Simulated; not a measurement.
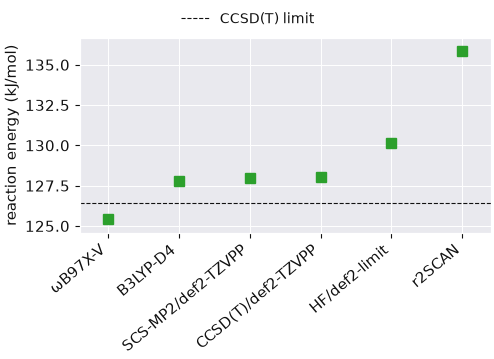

Electronic reaction energy of CH₃BF₂S (CSB(F)F) + CH₃BF₂ (FBCF) → B₂HF₃ (FBB(F)F) + C₂H₅FS (CSCF) (SMILES in brackets) at several levels (functionals in def2-TZVPP unless a basis is named), isolated molecules at PBE0-D4 triple-zeta geometries, minima by their frequencies, no zero-point or thermal terms. The line is frozen-core CCSD(T) at the basis limit (MP2 extrapolated from triple and quadruple zeta, plus CCSD(T) less MP2 in a smaller set). No dispersion term is added to r2SCAN. The distance of SCS-MP2/def2-TZVPP and CCSD(T)/def2-TZVPP to the limit includes basis error.

Question: What do zero-point energy and temperature add?

Answer: Zero-point change −0.5 kJ/mol; at 298.15 K and 1 bar the CCSD(T) limit plus thermal terms gives an enthalpy of reaction of 126.3 and a free energy of 123.9 kJ/mol (harmonic PBE0-D4 modes, ideal gas).

Question: Give the values.

Answer:
```tsv
level	kJ/mol	less CCSD(T) limit
ωB97X-V	125.4	−1.0
B3LYP-D4	127.8	1.4
SCS-MP2/def2-TZVPP	128.0	1.5
CCSD(T)/def2-TZVPP	128.0	1.6
HF/def2-limit	130.1	3.7
r2SCAN	135.8	9.4
CCSD(T) limit	126.4	0.0
```

Known limits of this run: one conformer of each flexible molecule.
